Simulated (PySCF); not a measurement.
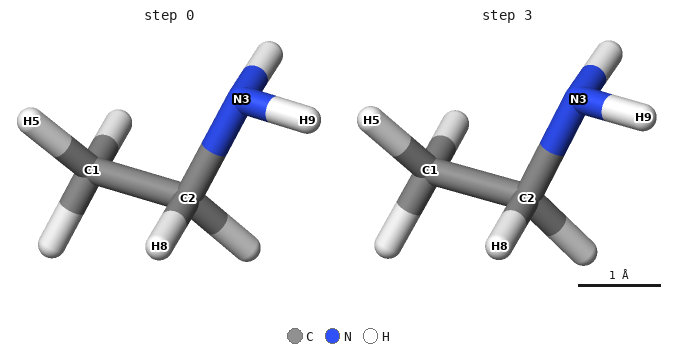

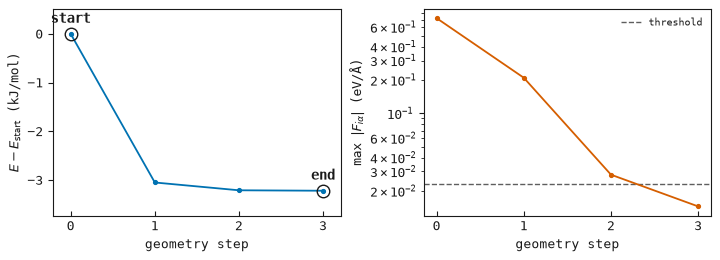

First and last geometry of a relaxation of C2H7N, with the history of the run. The picture is a stick view, seen from a free direction.

The start comes from MMFF94s.

Method: PySCF 2.14.0, density-fitted response routines, PBE0-D3(BJ)/def2-SVP geometry optimisation, gas phase. 

### Did the run converge, and what did it change?

It converged. Over 3 geometry steps the energy falls by 3.22 kJ/mol. Largest force component: 0.72 eV/Å at the start, 0.015 eV/Å at the end. The largest move after the best rigid fit is that of an H atom, 0.061 Å. By element the largest moves are H 0.061 Å, C 0.028 Å, N 0.010 Å. Among the contacts that change: C–H 1.095 → 1.112 Å, C–N 1.457 → 1.451 Å. Among the angles between lasting bonds that change: N–C–H 109.7° → 114.2°, H–C–H 107.8° → 105.7°. The run took about 6 core-seconds on a shared host.
